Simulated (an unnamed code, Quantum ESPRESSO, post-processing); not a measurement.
# Gate doping of 1T-TiS2, 1 layer, part 5 of 7

How rigid are the bands of 1T-TiS2, 1 layer under field-effect doping?

Quantum ESPRESSO 7.5; plane-wave DFT, PBE, GBRV ultrasoft pseudopotentials; geometry by the unnamed code with PAW datasets.

So far. Step 7 (SCF with pw.x: charge -0.0201 e against a gate): The run needed 17 iterations to bring the estimated error under 1e-07 Ry. Step 8 (Valence density): The density integrates to 24.020 electrons, as the 24.02 of the input ask.

### 13. Electrostatic potential

plot_num = 11 writes the bare and Hartree potential. It leaves out exchange and correlation, which fade slowly, so it flattens close to the surface.

File g2.pot.in:

```
&inputpp
  prefix = 'g2'
  outdir = './out'
  filplot = 'g2.pot.dat'
  plot_num = 11
/
```

Launch:

```bash
$ OMP_NUM_THREADS=1 mpirun -n 4 pp.x -in g2.pot.in > g2.pot.out
```

### 14. Band structure: charge -0.0604 e against a gate

File g2.bands.in:

```
&control
  prefix = 'g2.bands'
  outdir = './out'
  pseudo_dir = './pseudo'
  calculation = 'bands'
  tefield = .true.
  dipfield = .true.
  gate = .true.
/
&system
  ibrav = 0
  nat = 3
  ntyp = 2
  ecutwfc = 40
  ecutrho = 200
  occupations = 'smearing'
  smearing = 'fd'
  degauss = 0.004
  edir = 3
  emaxpos = 0.218948
  eopreg = 0.01
  eamp = 0.0
  zgate = 0.230948
  block = .true.
  block_1 = 0.151311
  block_2 = 0.310585
  block_height = 2.0
  tot_charge = -0.0604
  nbnd = 18
/
&electrons
  conv_thr = 1e-07
  mixing_beta = 0.4
  electron_maxstep = 120
  mixing_mode = 'local-TF'
/
ATOMIC_SPECIES
  S   32.0600  s_pbe_v1.4.uspp.F.UPF
  Ti  47.8670  ti_pbe_v1.4.uspp.F.UPF
CELL_PARAMETERS angstrom
  3.41701853461572 0.00000000000000 0.00000000000000
  -1.70850926730786 2.95922485617949 -0.00000000000000
  0.00000000000000 -0.00000000000000 25.11388289230000
ATOMIC_POSITIONS crystal
  S   0.666666666667 0.333333333333 0.443488688667
  Ti  0.000000000000 -0.000000000000 0.500000041072
  S   0.333333333333 0.666666666667 0.556511270261
K_POINTS crystal_b
4
  0.0000000000 0.0000000000 0.0000000000 14
  0.5000000000 0.0000000000 0.0000000000 14
  0.3333333333 0.3333333333 0.0000000000 14
  0.0000000000 0.0000000000 0.0000000000 1
```

Launch:

```bash
$ cp -r out/g2.save out/g2.bands.save
$ cp out/g2.xml out/g2.bands.xml
$ OMP_NUM_THREADS=1 mpirun -n 4 pw.x -nk 4 -in g2.bands.in > g2.bands.out
```

Output:

```text
[banner, memory and clock lines left out]
Program PWSCF v.7.5 starts
[citation notice left out]

[...]
Message from routine setup:
[...]
bravais-lattice index     =            0
     lattice parameter (alat)  =       6.4572  a.u.
     unit-cell volume          =    1713.7038 (a.u.)^3
     number of atoms/cell      =            3
     number of atomic types    =            2
     number of electrons       =        24.06
     number of Kohn-Sham states=           18
     kinetic-energy cutoff     =      40.0000  Ry
     charge density cutoff     =     200.0000  Ry
     Exchange-correlation=  SLA  PW   PBX  PBC
                           (   1   4   3   4   0   0   0)

[...]
PseudoPot. # 1 for S  read from file:
     ./pseudo/s_pbe_v1.4.uspp.F.UPF
     Pseudo is Ultrasoft + core correction, Zval =  6.0
     Generated by new atomic code, or converted to UPF format
     Using radial grid of  907 points,  6 beta functions with:
                l(1) =   0
                l(2) =   0
                l(3) =   1
                l(4) =   1
                l(5) =   2
                l(6) =   2
     Q(r) pseudized with  8 coefficients,  rinner =    1.300   1.300   1.300
                                                       1.300   1.300

     PseudoPot. # 2 for Ti read from file:
     ./pseudo/ti_pbe_v1.4.uspp.F.UPF
     Pseudo is Ultrasoft + core correction, Zval = 12.0
     Generated by new atomic code, or converted to UPF format
     Using radial grid of  851 points,  6 beta functions with:
                l(1) =   0
                l(2) =   0
                l(3) =   1
                l(4) =   1
                l(5) =   2
                l(6) =   2
     Q(r) pseudized with  6 coefficients,  rinner =    1.000   1.000   1.000
                                                       1.000   1.000

     atomic species   valence    mass     pseudopotential
     S                 6.00    32.06000     S ( 1.00)
     Ti               12.00    47.86700     Ti( 1.00)

      6 Sym. Ops. (no inversion) found

                                    s                        frac. trans.

      isym =  1     identity

 cryst.   s( 1) = (     1          0          0      )
                  (     0          1          0      )
                  (     0          0          1      )

 cart.    s( 1) = (  1.0000000  0.0000000  0.0000000 )
                  (  0.0000000  1.0000000  0.0000000 )
                  (  0.0000000  0.0000000  1.0000000 )

      isym =  2     120 deg rotation - cryst. axis [0,0,1]

 cryst.   s( 2) = (     0          1          0      )
                  (    -1         -1          0      )
                  (     0          0          1      )

 cart.    s( 2) = ( -0.5000000 -0.8660254  0.0000000 )
                  (  0.8660254 -0.5000000  0.0000000 )
                  (  0.0000000  0.0000000  1.0000000 )

      isym =  3     120 deg rotation - cryst. axis [0,0,-1]

 cryst.   s( 3) = (    -1         -1          0      )
                  (     1          0          0      )
                  (     0          0          1      )

 cart.    s( 3) = ( -0.5000000  0.8660254  0.0000000 )
                  ( -0.8660254 -0.5000000  0.0000000 )
                  (  0.0000000  0.0000000  1.0000000 )

      isym =  4     inv. 180 deg rotation - cart. axis [1,0,0]

 cryst.   s( 4) = (    -1          0          0      )
                  (     1          1          0      )
                  (     0          0          1      )

 cart.    s( 4) = ( -1.0000000  0.0000000  0.0000000 )
                  (  0.0000000  1.0000000  0.0000000 )
                  (  0.0000000  0.0000000  1.0000000 )

      isym =  5     inv. 180 deg rotation - cryst. axis [0,1,0]

 cryst.   s( 5) = (     1          1          0      )
                  (     0         -1          0      )
                  (     0          0          1      )

 cart.    s( 5) = (  0.5000000  0.8660254  0.0000000 )
                  (  0.8660254 -0.5000000  0.0000000 )
                  (  0.0000000  0.0000000  1.0000000 )

      isym =  6     inv. 180 deg rotation - cryst. axis [1,1,0]

 cryst.   s( 6) = (     0         -1          0      )
                  (    -1          0          0      )
                  (     0          0          1      )

 cart.    s( 6) = (  0.5000000 -0.8660254  0.0000000 )
                  ( -0.8660254 -0.5000000  0.0000000 )
                  (  0.0000000  0.0000000  1.0000000 )

[...]
number of k points=    43  Fermi-Dirac smearing, width (Ry)=  0.0040
[...]
Dense  grid:    82047 G-vectors     FFT dimensions: (  30,  30, 216)

     Smooth grid:    58385 G-vectors     FFT dimensions: (  25,  25, 192)

     Adding charged plate to compensate the charge of the system - add_gatefield
     see PRB 89, 245406 (2014), works only for 2D systems perpendicular to z
                                i.e. 3rd lattice vector is (0,0,c)

        prefactor of the potential in [Ha a.u.]:    -0.010510
               position of the gate within cell:     0.23095
         ion-gate + gate-gate contribution to the total energy:    -4.660098
                         gate-gate contribution:     0.005021

        Adding potential to prevent charge spilling into region of the gate
        Potential is linearly increased and decreased within the first/last eopreg of block_size
        block_size =  0.15927 in units of unit cell length
        block_height =  2.00000 in Ry

     The potential is recalculated from file :
     ./out/g2.bands.save/charge-density

     negative rho (up, down):  5.349E-03 0.000E+00

     Adding external electric field

     Computed dipole along edir(3) :
        Elec. dipole         -1.8772 Ry au,         -4.7713 Debye
        Ion. dipole          -1.8808 Ry au,         -4.7805 Debye
        Dipole               -0.4982 Ry au,         -1.2663 Debye
        Dipole field         -0.0037 Ry au,

        Potential amp.        0.3433 Ry
        Total length         46.9838 bohr

     Starting wfcs are   18 randomized atomic wfcs

     Band Structure Calculation
     Davidson diagonalization with overlap

     Computing kpt #:     1  of    11 on this pool

     Computing kpt #:     2  of    11 on this pool

     Computing kpt #:     3  of    11 on this pool

     Computing kpt #:     4  of    11 on this pool

     Computing kpt #:     5  of    11 on this pool

     Computing kpt #:     6  of    11 on this pool

     Computing kpt #:     7  of    11 on this pool

     Computing kpt #:     8  of    11 on this pool

     Computing kpt #:     9  of    11 on this pool

     Computing kpt #:    10  of    11 on this pool

     Computing kpt #:    11  of    11 on this pool

     ethr =  4.16E-10,  avg # of iterations = 64.7

     End of band structure calculation

          k = 0.0000 0.0000 0.0000 (  7427 PWs)   bands (ev):

   -59.9618 -36.1826 -36.1449 -36.1449 -15.8183 -14.6017  -6.8929  -5.0461
    -5.0461  -3.7704  -2.2916  -2.2916  -1.8240  -1.8240  -1.2110   1.3184
     1.3184   2.6948

          k = 0.0357 0.0206 0.0000 (  7403 PWs)   bands (ev):

   -59.9616 -36.1823 -36.1465 -36.1453 -15.8035 -14.5969  -6.8760  -5.1023
    -5.0406  -3.7217  -2.4694  -2.3992  -1.7480  -1.7190  -1.1804   1.2534
     1.3048   2.7203

[...]
```

This step gave:

- valence top, on the run's zero: -2.292 eV
- conduction bottom, on the run's zero: -2.211 eV
- gap by band count: 0.08071 eV

Band numbers count within the set of bands kept for display. The electronic bands at the labelled points (eV, zero at the Fermi level; # counts the bands kept):

```csv
point,#3,#4,#5,#6,#7,#8,#9,#10
Γ,-2.86,-1.58,-0.10,-0.10,0.37,0.37,0.98,3.51
M,-2.95,-2.81,-2.06,-1.50,-0.02,1.39,1.77,3.49
K,-4.12,-2.74,-2.57,-2.47,1.04,1.50,1.51,3.08
Γ,-2.86,-1.58,-0.10,-0.10,0.37,0.37,0.98,3.51
```

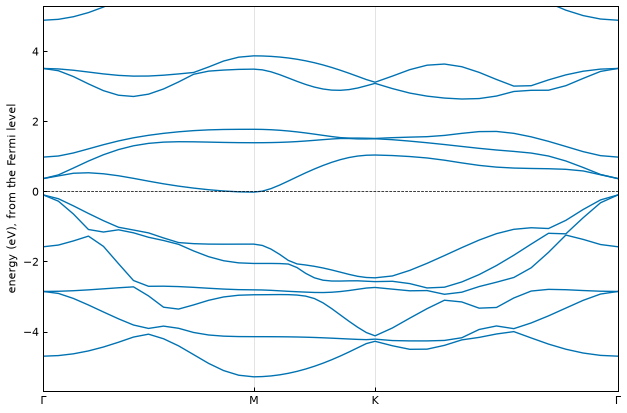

Electronic bands along the path.

An edge by band count lies at the Fermi level or within reach of the smearing, so that band is partly filled.

Along this path the valence top lies at Γ and the conduction bottom at M.

### 15. Induced charge

The planar mean by z:

```csv
z (Å),planar mean (e/Å³)
6,-3.6e-7
7,-5.5e-6
8,4.4e-5
9,7.9e-4
10,0.00373
11,0.00105
12,-2.1e-4
13,3.0e-4
14,2.2e-4
15,-9.3e-5
16,-1.8e-5
17,-2.3e-6
18,-2.7e-7
```

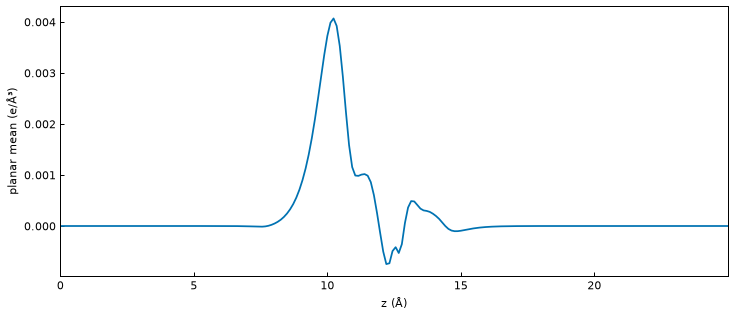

Planar mean, plotted against z.

Running integral, electrons below z against z:

```csv
z (Å),"running integral, electrons below z (e/Å²)"
6,-1.6e-7
7,-2.4e-6
8,-1.7e-6
9,3.5e-4
10,0.00261
11,0.00539
12,0.00608
13,0.00569
14,0.00604
15,0.00603
16,0.00598
17,0.00597
18,0.00597
19,0.00597
20,0.00597
21,0.00597
22,0.00597
23,0.00597
24,0.00597
```

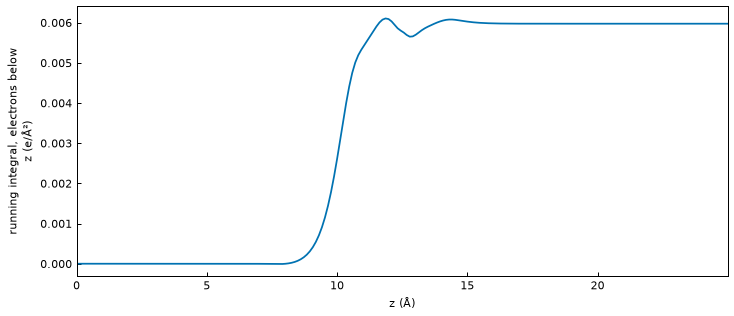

Running integral, electrons below z, plotted against z.

### 16. Self-consistent run: charge -0.1208 e against a gate

File g3.in:

```
&control
  prefix = 'g3'
  outdir = './out'
  pseudo_dir = './pseudo'
  calculation = 'scf'
  tprnfor = .true.
  tefield = .true.
  dipfield = .true.
  gate = .true.
/
&system
  ibrav = 0
  nat = 3
  ntyp = 2
  ecutwfc = 40
  ecutrho = 200
  occupations = 'smearing'
  smearing = 'fd'
  degauss = 0.004
  edir = 3
  emaxpos = 0.218948
  eopreg = 0.01
  eamp = 0.0
  zgate = 0.230948
  block = .true.
  block_1 = 0.151311
  block_2 = 0.310585
  block_height = 2.0
  tot_charge = -0.1208
  nbnd = 18
/
&electrons
  conv_thr = 1e-07
  mixing_beta = 0.4
  electron_maxstep = 120
  mixing_mode = 'local-TF'
  startingpot = 'file'
/
ATOMIC_SPECIES
  S   32.0600  s_pbe_v1.4.uspp.F.UPF
  Ti  47.8670  ti_pbe_v1.4.uspp.F.UPF
CELL_PARAMETERS angstrom
  3.41701853461572 0.00000000000000 0.00000000000000
  -1.70850926730786 2.95922485617949 -0.00000000000000
  0.00000000000000 -0.00000000000000 25.11388289230000
ATOMIC_POSITIONS crystal
  S   0.666666666667 0.333333333333 0.443488688667
  Ti  0.000000000000 -0.000000000000 0.500000041072
  S   0.333333333333 0.666666666667 0.556511270261
K_POINTS automatic
  12 12 1 0 0 0
```

Launch:

```bash
$ cp -r out/g2.save out/g3.save
$ OMP_NUM_THREADS=1 mpirun -n 4 pw.x -nk 4 -in g3.in > g3.out
```

Output:

```text
[banner, memory and clock lines left out]
Program PWSCF v.7.5 starts
[...]
Message from routine setup:
[...]
number of electrons       =        24.12
     number of Kohn-Sham states=           18
     kinetic-energy cutoff     =      40.0000  Ry
     charge density cutoff     =     200.0000  Ry
[...]
number of k points=    19  Fermi-Dirac smearing, width (Ry)=  0.0040
[...]
Dense  grid:    82047 G-vectors     FFT dimensions: (  30,  30, 216)
[...]
The initial density is read from file :
[...]
negative rho (up, down):  5.363E-03 0.000E+00
[...]
Starting wfcs are   18 randomized atomic wfcs
[...]
negative rho (up, down):  7.662E-03 0.000E+00
[...]
estimated scf accuracy    <       0.24707635 Ry
[...]
negative rho (up, down):  1.677E-02 0.000E+00
[...]
estimated scf accuracy    <       0.12484893 Ry
[...]
negative rho (up, down):  1.652E-02 0.000E+00
[...]
estimated scf accuracy    <       0.00560671 Ry
[...]
negative rho (up, down):  1.722E-02 0.000E+00
[...]
estimated scf accuracy    <       0.00381850 Ry
[...]
negative rho (up, down):  1.613E-02 0.000E+00
[...]
estimated scf accuracy    <       0.00150549 Ry
[...]
negative rho (up, down):  1.237E-02 0.000E+00
[...]
estimated scf accuracy    <       0.00070163 Ry
[...]
negative rho (up, down):  1.067E-02 0.000E+00
[...]
estimated scf accuracy    <       0.00035179 Ry
[...]
negative rho (up, down):  9.192E-03 0.000E+00
[...]
estimated scf accuracy    <       0.00026861 Ry
[...]
negative rho (up, down):  7.496E-03 0.000E+00
[...]
estimated scf accuracy    <       0.00040179 Ry
[...]
negative rho (up, down):  6.721E-03 0.000E+00
[...]
estimated scf accuracy    <       0.00037341 Ry
[...]
negative rho (up, down):  6.238E-03 0.000E+00
[...]
estimated scf accuracy    <       0.00004016 Ry
[...]
negative rho (up, down):  5.668E-03 0.000E+00
[...]
estimated scf accuracy    <       0.00000994 Ry
[...]
negative rho (up, down):  5.399E-03 0.000E+00
[...]
estimated scf accuracy    <       0.00000973 Ry
[...]
negative rho (up, down):  5.336E-03 0.000E+00
[...]
estimated scf accuracy    <       0.00000098 Ry
[...]
negative rho (up, down):  5.316E-03 0.000E+00
[...]
estimated scf accuracy    <       0.00000091 Ry
[...]
negative rho (up, down):  5.305E-03 0.000E+00
[...]
Total length         46.9838 bohr
[...]
estimated scf accuracy    <       0.00000016 Ry
[...]
negative rho (up, down):  5.268E-03 0.000E+00
[...]
Computed dipole along edir(3) :
[...]
Dipole               -0.9801 Ry au,         -2.4911 Debye
        Dipole field         -0.0072 Ry au,
        Potential amp.        0.6753 Ry
        Total length         46.9838 bohr
[...]
the Fermi energy is    -1.6990 ev
!    total energy              =    -175.70298728 Ry
     estimated scf accuracy    <       0.00000007 Ry
     smearing contrib. (-TS)   =      -0.00065280 Ry
     internal energy E=F+TS    =    -175.70233448 Ry
[...]
one-electron contribution =   -1184.45445891 Ry
     hartree contribution      =     593.59516479 Ry
     xc contribution           =     -34.95460810 Ry
     ewald contribution        =     459.40463584 Ry
     electric field correction =       0.00704383 Ry
     gate field correction     =      -9.30011194 Ry
     convergence has been achieved in  17 iterations
     negative rho (up, down):  5.268E-03 0.000E+00
[...]
Total force =     0.017135     Total SCF correction =     0.001027
[...]
```

Numbers from this step:

| Item | Value |
| --- | --- |
| Fermi energy | -1.699 eV |

### 17. Density by pp.x

File g3.rho.in:

```
&inputpp
  prefix = 'g3'
  outdir = './out'
  filplot = 'g3.rho.dat'
  plot_num = 0
/
```

Launch:

```bash
$ OMP_NUM_THREADS=1 mpirun -n 4 pp.x -in g3.rho.in > g3.rho.out
```

Read from the output:

* electrons by integration: 24.12 e

### 18. Potential by pp.x

File g3.pot.in:

```
&inputpp
  prefix = 'g3'
  outdir = './out'
  filplot = 'g3.pot.dat'
  plot_num = 11
/
```

Launch:

```bash
$ OMP_NUM_THREADS=1 mpirun -n 4 pp.x -in g3.pot.in > g3.pot.out
```

Each curve counts from the Fermi level of its own run.

The potential energy (2.0×10¹³ electrons per cm²) oscillates, so the rows of the table below give means over windows of 2.5 Å about each position, cut where the curve ends. Its maxima inside the range that stand out by 2 % of the span (Å: eV): 5.3: 33.0, 11.7: -5.84, 13.4: -5.83. Its minima: 11.2: -11.2, 12.6: -14.4, 14.0: -11.2.

The runs together. Potential energy against z; means over each step:

```csv
z (Å),2.0×10¹³ electrons per cm² (eV),6.0×10¹³ electrons per cm² (eV),1.19×10¹⁴ electrons per cm² (eV)
0.0,5.77,5.72,5.66
2.5,5.80,5.75,5.68
5.0,30.7,29.9,28.7
7.5,20.3,18.3,15.6
10.0,0.946,0.545,0.00502
12.5,-9.28,-9.34,-9.41
15.0,0.393,0.347,0.292
17.5,5.77,5.72,5.65
20.0,5.77,5.72,5.66
22.5,5.77,5.72,5.66
```

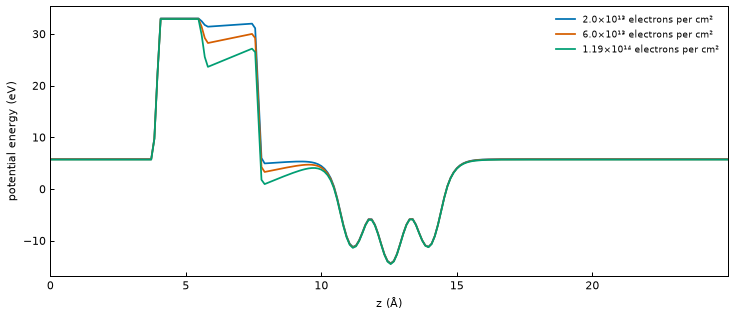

Potential energy, plotted against z.

[end of part 5 of 7]

[Logs are printed without paths, hosts, clocks, repeated set-up lines and the standing remarks that a program may print on its own settings, such as how far it seeks lower states.]

[Hosts, paths, dates, database ids (printed as entryN), source tags and the programs' standing remarks are cut or masked in the printed files.]

[Maps of the electrostatic potential energy from the unnamed code leave out the sawtooth potential of an applied field or a dipole correction, so their vacuum need not be flat; planar profiles and work functions include it.]
